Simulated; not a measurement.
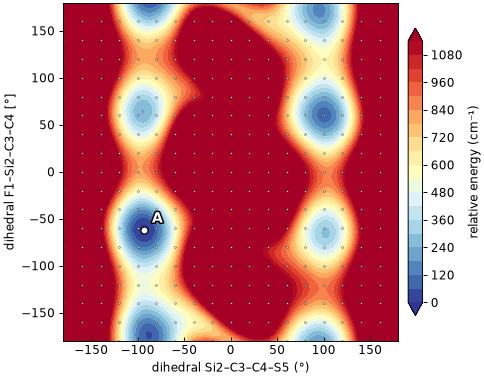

C₂H₅FSSi, SMILES F[SiH2]CC=S. Coordinates scanned: (1) dihedral Si2–C3–C4–S5; (2) dihedral F1–Si2–C3–C4. Nothing is relaxed (all other coordinates rigid). The grid has 18 × 18 points. Points are written as (first, second). Energies: cm⁻¹, counted from the lowest grid point. Method: RKS PBE-D4/def2-SVP.

Drawn: filled contours, dots at the grid points, one colour for all values above the top of the scale, the well A. Between grid points the surface is interpolated.

**Where is the minimum, and how stiff is the well along each coordinate? Take the well at A.**

The interpolated minimum is at dihedral Si2–C3–C4–S5 ≈ −94°, dihedral F1–Si2–C3–C4 ≈ −62°. The curvatures there are about 0.45 eV/rad² and 0.38 eV/rad², with a cross term of about 0.02 eV/rad². Round the minimum the two coordinates are nearly uncoupled. (1 eV is 8066 cm⁻¹.)

Run time: the run behind this (10 atoms in its input) needed 20 min on one thread of Arm Neoverse V1. The host was shared, so the time is rough. The program was a development build.
